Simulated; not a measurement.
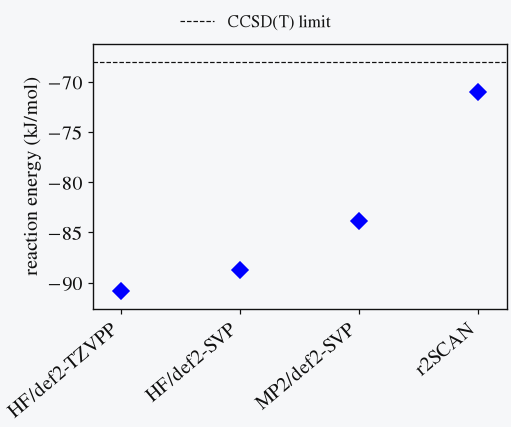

Electronic reaction energy of GeSi₂H₆F₂ ([F][Ge]([F])([SiH3])[SiH3]) + HCl (Cl) → GeSiH₃ClF₂ ([F][Ge]([F])([SiH3])[Cl]) + SiH₄ ([SiH4]) (SMILES in brackets) at several levels (functionals in def2-TZVPP unless a basis is named), isolated molecules at PBE0-D4 triple-zeta geometries, minima by their frequencies, no zero-point or thermal terms. The line is frozen-core CCSD(T) at the basis limit (MP2 extrapolated from triple and quadruple zeta, plus CCSD(T) less MP2 in a smaller set). The distance of HF/def2-SVP and MP2/def2-SVP to the limit includes basis error.

Q: What range do the values span, the line included?

A: From −90.8 kJ/mol (HF/def2-TZVPP) to −68.0 kJ/mol (CCSD(T) limit).

Q: Give the values.

A:
```
        level  kJ/mol  less CCSD(T) limit
HF/def2-TZVPP   −90.8               −22.8
  HF/def2-SVP   −88.8               −20.8
 MP2/def2-SVP   −83.8               −15.8
       r2SCAN   −71.0                −3.0
CCSD(T) limit   −68.0                 0.0
```

Known limits of this run: no scalar relativity up to krypton; outer-core shells are correlated without core-valence functions, which makes the correlated values less sure.
